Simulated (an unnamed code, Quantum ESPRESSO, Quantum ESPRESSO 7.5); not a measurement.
## Charging blue phosphorene, 2 layers, AB stacking

Wanted: the capacitance of blue phosphorene, 2 layers, AB stacking by the effective screening medium.

Calculated with Quantum ESPRESSO 7.5; plane-wave DFT, PBE, GBRV ultrasoft pseudopotentials (geometry by the unnamed code with PAW datasets; geometry under PBE-D3(BJ)).

**1. The structure**

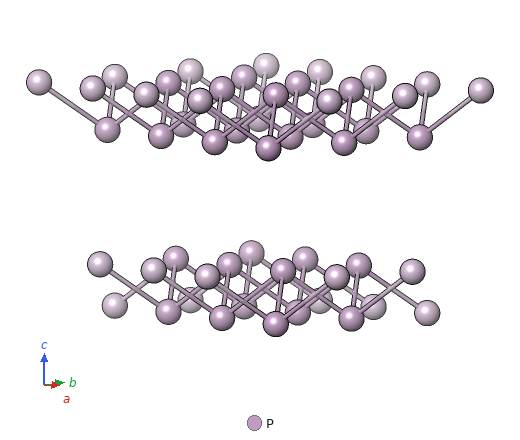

The starting structure, seen from the side, with the c axis up (phosphorus pink). 3×2×1 cells are drawn. Some periodic images of atoms are drawn too.

The cell holds 4 atoms: 4 P. Cell: a = 3.280 Å, b = 3.280 Å, c = 21.780 Å, α = 90.0°, β = 90.0°, γ = 120.0°. It derives from P. Vacuum lies along c.

**2. Relaxation with the unnamed code**

A relaxation in the unnamed code fixes the structure of this slab for the runs on it.

input.yaml

```yaml
crystal:
  lattice:
    - [3.28, 0.0, 0.0]
    - [-1.64, 2.8405633244, 0.0]
    - [0.0, 0.0, 21.78]
  atoms:
    - { symbol: P, position: [0.6666666667, 0.3333333333, 0.3673094582] }
    - { symbol: P, position: [0.3333333333, 0.6666666667, 0.4242424242] }
    - { symbol: P, position: [0.0, 0.0, 0.5757575758] }
    - { symbol: P, position: [0.6666666667, 0.3333333333, 0.6326905418] }
kpoints:
  mp_grid: { grid: [12, 12, 1] }
hamiltonian:
  xc: pbe
  dispersion: d3bj
scf:
  occupations: { method: fermi_dirac, width: 0.05 }
  convergence: { dr2_threshold: 1.0e-08 }
efield:
  axis: 3
  dipole_correction: true
  ramp_position: 0.97
  ramp_width: 0.04
relax:
  f_tol: 0.01
  cell: { fix: [c, alpha, beta] }
output:
  write_potential: true
  write_density: true
  volumetric_format: npy
```

On the command line:

```bash
$ dft run input.yaml --threads 4 --pin off --max-ram 8192MiB --backend cpu --events-out ev --progress --plain --runs-dir out
```

Numbers of over 12 decimals in the logs are rounded to 6 here.

Output:

```text
Warning: relax.cell: scf.convergence.dr2_threshold = 1e-8 eV is looser than the 4e-10 eV advised for a relaxation that steers and ends on the stress (1e-10 eV for each atom of the cell: 4). What an SCF threshold leaves in a stress goes as its square root, and in the free energy as the threshold itself, and one threshold admits the most on a small cell: [figures from the program's tests cut] Set scf.convergence.dr2_threshold to 4e-10 eV or tighter. The threshold is an SCF's pass mark: one that does not reach it within its budget of iterations ends unconverged, or closes short of it on a stop that the run arms, and scf.convergence.dr2_threshold's page says what that costs each kind of run
Engine: dft, aarch64-unknown-linux-gnu
Pseudopotentials: kind: paw
Pseudopotential: P, paw, valence charge 5, recommended cutoff 420 eV (normal), P.paw
Functional definition: PBE
  parameter kappa = 0.804
  parameter beta = 0.066725
  exchange = pbe_x(kappa = kappa, mu = beta*pi^2/3)
  correlation = pbe_c(beta = beta)
Crystal: 4 atoms, lattice volume = 202.925 Å³
Basis set: ecut = 420 eV, 4045 PW (Γ), exchange–correlation on 48×48×300 points (8 copies of the dense FFT grid, shifted against one another)
Bands: 14, of which v1, the nominal top of the filled ones, is band 10 counted from 1 (9 counted from 0)
Symmetry: 6 space group operations
k-points: 19 of 144 (time reversal used)
Non-local potential: P, projectors of the file, l = 0: 2, l = 1: 2, l = 2: 2
PAW form: soft (Blöchl's): semilocal exchange-correlation on the pseudo side does not see the compensation charge
PAW one-centre angular grid: P, 110 points (default); XC on 64 Gauss nodes
Initial density: superposition of atomic densities (neutral atoms: chi_scale 0, normalization atom), corrected by the library's trained network
Initial wavefunctions: pseudopotential atomic-orbital guess
Functional: x = pbe(κ = 0.804, μ = 0.219515), c = pbe(β = 0.066725)
SCF iter   1: F=—  HF=-3023.642633 eV  |F-HF|=—  |Δ(HF+E_count)|=         —  Δρ=1.46e-3  dr2=2.45e-2  ethr=1.77e-3  p=-0.000 e·Å  D=-7.38e-5 V/Å  ΔV_dip=0.00 eV  dr2_dipole=1.55e-8  V_vac-E_F(+/−)=4.81/4.81 eV  ⟨swp⟩=9.7  Hψ=2354  notcnv=0
efield: sawtooth ramp at fractional position 0.9700 (set: `efield.ramp_position`, or a place that a band, a saddle search or an elastic batch's reference lends), width 0.0400; the density the first Hamiltonian is built on has a dipole p = -0.000 e·Å; the dipole correction subtracts the counter field D = -7.38e-5 V/Å, which shifts the + side's vacuum level by +0.00 eV against the − side's; the planar-averaged density in the ramp window peaks in size at 4.6e-6 e/Å³
preconditioner: auto → none  [insulator: Δε(μ)=1.126 eV  Ē_g=8.757 eV  σ=0.050 eV  W_gap=1.00  n_scr=12 (ndim 8)  ℏωp=11.7 eV  f_vac=0.548  D(μ)=0.00/eV (n_scr^D=0)  ε∞_Penn≈2.8]
SCF iter   2: F=—  HF=-3023.657249 eV  |F-HF|=—  |Δ(HF+E_count)|=   1.46e-2  Δρ=2.79e-3  dr2=1.30e-1  ethr=1.23e-4  p=0.000 e·Å  D=9.45e-6 V/Å  ΔV_dip=-0.00 eV  dr2_dipole=2.50e-8  V_vac-E_F(+/−)=5.16/5.16 eV  ⟨swp⟩=4.1  Hψ=748  notcnv=0
SCF iter   3: F=—  HF=-3023.640374 eV  |F-HF|=—  |Δ(HF+E_count)|=   1.69e-2  Δρ=6.05e-4  dr2=2.28e-3  ethr=1.23e-4  p=-0.000 e·Å  D=-2.37e-5 V/Å  ΔV_dip=0.00 eV  dr2_dipole=4.71e-9  V_vac-E_F(+/−)=4.96/4.95 eV  ⟨swp⟩=3.0  Hψ=501  notcnv=0
SCF iter   4: F=—  HF=-3023.640317 eV  |F-HF|=—  |Δ(HF+E_count)|=   5.67e-5  Δρ=1.60e-4  dr2=3.58e-5  ethr=1.14e-5  p=0.000 e·Å  D=2.67e-5 V/Å  ΔV_dip=-0.00 eV  dr2_dipole=2.80e-8  V_vac-E_F(+/−)=4.99/4.99 eV  ⟨swp⟩=2.4  Hψ=395  notcnv=0
SCF iter   5: F=—  HF=-3023.640346 eV  |F-HF|=—  |Δ(HF+E_count)|=   2.92e-5  Δρ=5.96e-5  dr2=4.66e-6  ethr=1.79e-7  p=-0.000 e·Å  D=-1.04e-4 V/Å  ΔV_dip=0.00 eV  dr2_dipole=4.01e-7  V_vac-E_F(+/−)=5.00/4.99 eV  ⟨swp⟩=2.2  Hψ=469  notcnv=0
SCF iter   6: F=—  HF=-3023.640332 eV  |F-HF|=—  |Δ(HF+E_count)|=   1.38e-5  Δρ=4.03e-5  dr2=3.06e-5  ethr=2.33e-8  p=0.001 e·Å  D=6.05e-4 V/Å  ΔV_dip=-0.01 eV  dr2_dipole=1.40e-5  V_vac-E_F(+/−)=4.99/5.00 eV  ⟨swp⟩=3.1  Hψ=534  notcnv=0  recentre
SCF iter   7: F=—  HF=-3023.640327 eV  |F-HF|=—  |Δ(HF+E_count)|=   5.08e-6  Δρ=1.07e-5  dr2=6.24e-7  ethr=2.33e-8  p=-0.000 e·Å  D=-6.95e-5 V/Å  ΔV_dip=0.00 eV  dr2_dipole=1.87e-7  V_vac-E_F(+/−)=5.00/4.99 eV  ⟨swp⟩=2.3  Hψ=378  notcnv=0
SCF iter   8: F=—  HF=-3023.640327 eV  |F-HF|=—  |Δ(HF+E_count)|=   4.27e-8  Δρ=3.97e-6  dr2=3.82e-8  ethr=3.12e-9  p=0.000 e·Å  D=2.68e-6 V/Å  ΔV_dip=-0.00 eV  dr2_dipole=1.84e-10  V_vac-E_F(+/−)=4.99/4.99 eV  ⟨swp⟩=2.7  Hψ=465  notcnv=0
SCF iter   9: F=-3023.640327 eV  HF=-3023.640327 eV  |F-HF|=7.27e-9  |Δ(HF+E_count)|=   1.47e-8  Δρ=1.15e-6  dr2=9.05e-9  ethr=5.00e-11  p=-0.000 e·Å  D=-2.05e-6 V/Å  ΔV_dip=0.00 eV  dr2_dipole=7.39e-11  V_vac-E_F(+/−)=4.99/4.99 eV  ⟨swp⟩=10.6  Hψ=1979  notcnv=0
SCF 1 converged in 9 iterations: F = -3023.640327 eV  dr2 = 9.05e-9
  greatest PAW one-centre occupation: 0.819 electrons in one spin orbital (limit 2), on the P atom at site 1 (counted from 0), in its partial waves of l = 0
relax step   1: F+E_penalty+E_count = -3023.64032724 eV  Δ(F+E_penalty+E_count) = +0.000e0 eV  max|allowed force component| = 3.850e-2 eV/Å  Δτ_max = 0.0000 Å  P = -0.398 GPa  Ω = 202.925 Å³  fix = [c, alpha, beta]  reactions: c -0.088 GPa  (9 SCF iters, accepted)
Crystal: 4 atoms, lattice volume = 199.676 Å³
Basis set: ecut = 420 eV, 3985 PW (Γ), exchange–correlation on 48×48×300 points (8 copies of the dense FFT grid, shifted against one another)
Initial density: handed on by an earlier stage of this run
Initial wavefunctions: those handed on with the density
iter 1 solved again at ethr=2.00e-5 eV; its pass at ethr=3.10e-3 eV (dr2=4.00e-3 eV) is discarded
SCF iter   1: F=—  HF=-3023.643594 eV  |F-HF|=—  |Δ(HF+E_count)|=         —  Δρ=1.12e-3  dr2=3.89e-3  ethr=2.00e-5  p=-0.000 e·Å  D=-2.05e-6 V/Å  ΔV_dip=0.00 eV  dr2_dipole=8.03e-11  V_vac-E_F(+/−)=5.03/5.03 eV  ⟨swp⟩=2.1  Hψ=2453  notcnv=0
efield: sawtooth ramp at fractional position 0.9700 (set: `efield.ramp_position`, or a place that a band, a saddle search or an elastic batch's reference lends), width 0.0400; the density the first Hamiltonian is built on has a dipole p = -0.000 e·Å; the dipole correction subtracts the counter field D = -2.05e-6 V/Å, which shifts the + side's vacuum level by +0.00 eV against the − side's; the planar-averaged density in the ramp window peaks in size at 8.9e-8 e/Å³
[...]
SCF iter   6: F=—  HF=-3023.645187 eV  |F-HF|=—  |Δ(HF+E_count)|=   2.05e-5  Δρ=4.62e-5  dr2=3.92e-5  ethr=3.46e-8  p=0.001 e·Å  D=6.95e-4 V/Å  ΔV_dip=-0.02 eV  dr2_dipole=1.78e-5  V_vac-E_F(+/−)=5.00/5.02 eV  ⟨swp⟩=2.8  Hψ=518  notcnv=0  recentre
SCF iter   7: F=—  HF=-3023.645181 eV  |F-HF|=—  |Δ(HF+E_count)|=   6.58e-6  Δρ=9.68e-6  dr2=7.29e-7  ethr=3.46e-8  p=-0.000 e·Å  D=-5.83e-5 V/Å  ΔV_dip=0.00 eV  dr2_dipole=1.33e-7  V_vac-E_F(+/−)=5.01/5.01 eV  ⟨swp⟩=2.2  Hψ=385  notcnv=0
SCF iter   8: F=—  HF=-3023.645180 eV  |F-HF|=—  |Δ(HF+E_count)|=   1.14e-7  Δρ=3.22e-6  dr2=1.05e-8  ethr=3.65e-9  p=0.000 e·Å  D=1.40e-6 V/Å  ΔV_dip=-0.00 eV  dr2_dipole=1.47e-10  V_vac-E_F(+/−)=5.01/5.01 eV  ⟨swp⟩=2.3  Hψ=390  notcnv=0
SCF iter   9: F=-3023.645180 eV  HF=-3023.645180 eV  |F-HF|=3.68e-9  |Δ(HF+E_count)|=   7.83e-9  Δρ=5.53e-7  dr2=3.19e-9  ethr=5.00e-11  p=-0.000 e·Å  D=-5.72e-6 V/Å  ΔV_dip=0.00 eV  dr2_dipole=8.63e-10  V_vac-E_F(+/−)=5.01/5.01 eV  ⟨swp⟩=10.1  Hψ=1915  notcnv=0
SCF 3 converged in 9 iterations: F = -3023.645180 eV  dr2 = 3.19e-9
relax step   3: F+E_penalty+E_count = -3023.64518045 eV  Δ(F+E_penalty+E_count) = -2.873e-3 eV  max|allowed force component| = 3.595e-2 eV/Å  Δτ_max = 0.0474 Å  P = -0.058 GPa  Ω = 200.139 Å³  energy of the carried Pulay correction = +1.367e-4 eV  fix = [c, alpha, beta]  reactions: c -0.085 GPa  (9 SCF iters, accepted)
[...]
relax step   4: F+E_penalty+E_count = -3023.64529020 eV  Δ(F+E_penalty+E_count) = -1.098e-4 eV  max|allowed force component| = 1.174e-3 eV/Å  Δτ_max = 0.0117 Å  P = -0.015 GPa  Ω = 200.160 Å³  energy of the carried Pulay correction = +1.357e-4 eV  fix = [c, alpha, beta]  reactions: c -0.007 GPa  (7 SCF iters, accepted)
Initial wavefunctions: pseudopotential atomic-orbital guess (no wavefunctions were taken with the density)
iter 1 solved again at ethr=9.16e-7 eV; its pass at ethr=3.10e-3 eV (dr2=1.83e-4 eV) is discarded
SCF iter   1: F=—  HF=-3023.645196 eV  |F-HF|=—  |Δ(HF+E_count)|=         —  Δρ=6.24e-6  dr2=9.89e-9  ethr=9.16e-7  p=-0.000 e·Å  D=-1.35e-6 V/Å  ΔV_dip=0.00 eV  dr2_dipole=5.89e-11  V_vac-E_F(+/−)=5.01/5.01 eV  ⟨swp⟩=3.8  Hψ=3249  notcnv=0
efield: sawtooth ramp at fractional position 0.9700 (set: `efield.ramp_position`, or a place that a band, a saddle search or an elastic batch's reference lends), width 0.0400; the density the first Hamiltonian is built on has a dipole p = -0.000 e·Å; the dipole correction subtracts the counter field D = -1.35e-6 V/Å, which shifts the + side's vacuum level by +0.00 eV against the − side's; the planar-averaged density in the ramp window peaks in size at 8.4e-8 e/Å³
eigensolver tolerance schedule: the retry pair's looser diagonalisation over-reported the residual by 18511.87 of it (diagonalisation noise at an unbounded share of the residual, at the tolerance the schedule requests for it); recorded, not acted on — ethr = c·dr2/N_el stays at c = 1.0e-1
preconditioner: auto → none  [insulator: Δε(μ)=1.208 eV  Ē_g=8.812 eV  σ=0.050 eV  W_gap=1.00  n_scr=12 (ndim 8)  ℏωp=11.7 eV  f_vac=0.541  D(μ)=0.00/eV (n_scr^D=0)  ε∞_Penn≈2.8]
SCF iter   2: F=—  HF=-3023.645169 eV  |F-HF|=—  |Δ(HF+E_count)|=   2.70e-5  Δρ=3.26e-6  dr2=1.46e-8  ethr=4.95e-11  p=0.000 e·Å  D=3.81e-6 V/Å  ΔV_dip=-0.00 eV  dr2_dipole=5.14e-10  V_vac-E_F(+/−)=5.01/5.01 eV  ⟨swp⟩=15.2  Hψ=2777  notcnv=0
SCF iter   3: F=—  HF=-3023.645169 eV  |F-HF|=—  |Δ(HF+E_count)|=   1.28e-8  Δρ=2.39e-6  dr2=2.71e-8  ethr=4.95e-11  p=-0.000 e·Å  D=-6.50e-6 V/Å  ΔV_dip=0.00 eV  dr2_dipole=1.60e-9  V_vac-E_F(+/−)=5.01/5.01 eV  ⟨swp⟩=2.2  Hψ=386  notcnv=0
SCF iter   4: F=-3023.645169 eV  HF=-3023.645169 eV  |F-HF|=6.24e-10  |Δ(HF+E_count)|=   5.57e-9  Δρ=2.45e-7  dr2=5.20e-10  ethr=4.95e-11  p=0.000 e·Å  D=2.39e-6 V/Å  ΔV_dip=-0.00 eV  dr2_dipole=1.94e-10  V_vac-E_F(+/−)=5.01/5.01 eV  ⟨swp⟩=7.7  Hψ=1862  notcnv=0
SCF 5 converged in 4 iterations: F = -3023.645169 eV  dr2 = 5.20e-10
  greatest PAW one-centre occupation: 0.819 electrons in one spin orbital (limit 2), on the P atom at site 2 (counted from 0), in its partial waves of l = 0
relax step   5: F+E_penalty+E_count = -3023.64516884 eV  Δ(F+E_penalty+E_count) = +1.214e-4 eV  max|allowed force component| = 1.114e-3 eV/Å  Δτ_max = 0.0000 Å  P = -0.016 GPa  Ω = 200.160 Å³  fix = [c, alpha, beta]  reactions: c -0.008 GPa  stress off target by 2.02e-2 GPa on what of the cell is left free  SCF on the basis re-selected at this cell (its energy is not comparable with the rows above)  (4 SCF iters)
basis re-selected at this cell: Δ(F+E_penalty+E_count) = +1.214e-4 eV, ΔP = -0.002 GPa vs the last step (what re-selecting the basis moved, of the pressure what is left beyond the Pulay correction that the steps carried, after the strain that the cell walked since its last selection, with what the two solves' SCF thresholds leave and, on support functions, any second-order correction that the steps lacked; it is no m [...]
SCF converged after 4 iterations
Free energy (F): -3023.645169 eV
Harris-Foulkes:  -3023.645169 eV  (|F-HF|=6.24e-10)
Internal energy: -3023.645167 eV  (E = F + TS)
E sigma→0 (E₀):  -3023.645168 eV
Entropy (-TS):   -0.000002 eV (-0.000 meV/atom)
Fermi energy:    -0.269452 eV
Dipole field:    D = -0.000016 V/Å  (p = -0.000018 e·Å, saw-weighted, corrected)
Work function:   Φ+ = 5.0059 eV   Φ− = 5.0055 eV
Levels:          The Fermi level and band energies are counted from a zero that moves with the ramp; work functions are not
--- Per-component energies (eV) ---
  E_band       = -133.739648
  E_kinetic    = 278.814300
  E_local      = -5712.360302  (includes V_loc(G=0)·N_el)
  E_nonlocal   = 136.133068
  E_hartree    = 2717.341530
  E_xc         = -244.338740
  E_vxc        = -240.829668  (∫ρ·V_xc dr)
  E_paw        = -2277.387566  (= ΣΔE_a)
  E_vpaw       = -30.179680  (= ΣTr[D̂ρ^β])
  E_aug_tail   = 0.000013  (compensation charges beyond the density's cutoff)
  E_efield     = 0.000000  (sawtooth field / dipole correction)
  E_vefield    = 0.000071  (∫n·V_field dr)
  E_ewald      = 2079.215080
  E_disp       = -1.062550  (pairwise vdW)
  E_smearing   = -0.000002  (= −TS)
  E_closure    = -0.000000  (closes the sum)
  Σ components = -3023.645169   (vs F -3023.645169, Δ=0.00e0)
--- Forces (eV/Å), atoms counted from 1 ---
  atom   1  P      0.00000000    -0.00000000     0.00110016
  atom   2  P      0.00000000     0.00000000    -0.00111290
  atom   3  P      0.00000000    -0.00000000     0.00111159
  atom   4  P      0.00000000     0.00000000    -0.00109548
  max |Σ_I F_I| component: 3.37e-6 eV/Å
--- Stress (GPa, compression-positive) ---
       -0.020244       0.000000       0.000000
        0.000000      -0.020244      -0.000000
        0.000000      -0.000000      -0.007836
  P = ⅓ Tr σ = -0.0161 GPa (-0.161 kbar)
--- Band table (eV; the first three rows and the last of 19) ---
  k-point 0: bands = [... 6 lower, -1.5164, -1.5126, -1.5126, -1.0378, 2.4699, 2.4699, 2.4770, 2.5607]
  k-point 1: bands = [... 6 lower, -2.3681, -1.7816, -1.7584, -0.9859, 2.1649, 2.2596, 2.7910, 2.8940]
  k-point 2: bands = [... 6 lower, -2.3370, -2.3015, -2.2661, -0.9068, 1.5108, 1.5641, 3.4185, 3.5593]
  k-point 18: bands = [... 6 lower, -3.2986, -3.2691, -3.2691, -3.1046, 0.6798, 0.6798, 3.3860, 4.0755]
--- Relaxed structure (4 steps of the walk, 4 accepted, 1 SCFs on fresh bases) ---
  F+E_penalty+E_count = -3023.64516884 eV   max|allowed force component| = 1.114e-3 eV/Å   (the final SCF, on the basis selected at the relaxed cell)
  cell:  # Å, volume = 200.1596 Å³
    - [3.257571, 0, 0]
    - [-1.628786, 2.821140, 0]
    - [0, 0, 21.78]
  atoms:
    - { symbol: P, position: [0.666667, 0.333333, 0.366439] }
    - { symbol: P, position: [0.333333, 0.666667, 0.423508] }
    - { symbol: P, position: [-2.250410634866379e-17, -1.850371707600888e-17, 0.576492] }
    - { symbol: P, position: [0.666667, 0.333333, 0.633561] }
```

Run time: 6 s. Hardware: 4 threads of Arm Neoverse V2, shared host; peak memory 0.44 GiB.

Relaxation path:

| step | energy less that of the first step (eV) | largest force component (eV/Å) | pressure (GPa) | volume (Å³) |
| --- | --- | --- | --- | --- |
| 1 | 0.0000 | 0.0385 | -0.40 | 202.93 |
| 2 | -0.0020 | 0.2080 | -0.11 | 199.68 |
| 3 | -0.0049 | 0.0359 | -0.06 | 200.14 |
| 4 | -0.0050 | 0.0012 | -0.01 | 200.16 |
| 5* | -0.0048 | 0.0011 | -0.02 | 200.16 |

Relaxation steps marked * repeat the geometry before them on a plane-wave basis chosen anew for their cell, so energy and pressure can jump there.

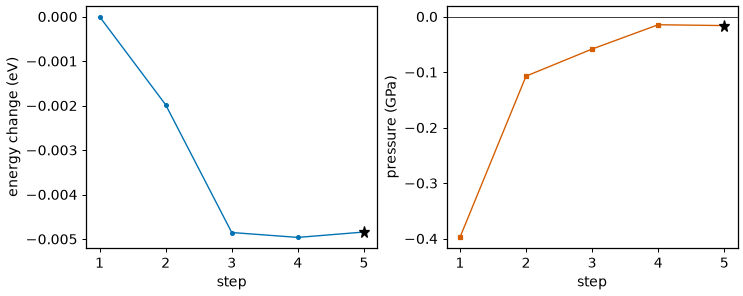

Energy and pressure along the relaxation. Stars mark steps on a basis chosen anew.

```csv
cell as run,before,after,change
a (Å),3.280,3.258,-0.7 %
b (Å),3.280,3.258,-0.7 %
```

The atoms that moved most (Å, along periodic axes as changes of fractional coordinates times the final cell, across vacuum about the mean position):

```csv
atom,dx,dy,dz,length
P1,0.000,0.000,-0.019,0.019
P4,0.000,0.000,0.019,0.019
P3,0.000,0.000,0.016,0.016
P2,0.000,0.000,-0.016,0.016
```

The relaxed structure:

```xyz
4
Lattice="3.2576 0.0000 0.0000 -1.6288 2.8211 0.0000 0.0000 0.0000 21.7800" Properties=species:S:1:pos:R:3
P     1.6288    0.9404    7.9810
P     0.0000    1.8808    9.2240
P     0.0000    0.0000   12.5560
P     1.6288    0.9404   13.7990
```

Read from the output:

* free energy: -3023.6452 eV
* Fermi energy: -0.2695 eV
* gap by band count: 1.208 eV
* symmetry operations: 6
* dipole along the normal: -1.81e-5 e·Å
* vacuum level at the upper face over a Fermi level inside the gap: 5.006 eV
* vacuum level at the lower face over a Fermi level inside the gap: 5.006 eV

(Continued in part 2 of 4.)

[Logs are printed without paths, hosts, clocks, repeated set-up lines and the standing remarks that a program may print on its own settings, such as how far it seeks lower states.]

[Hosts, paths, dates, database ids (printed as entryN), source tags and the programs' standing remarks are cut or masked in the printed files.]

[Maps of the electrostatic potential energy from the unnamed code leave out the sawtooth potential of an applied field or a dipole correction, so their vacuum need not be flat; planar profiles and work functions include it.]
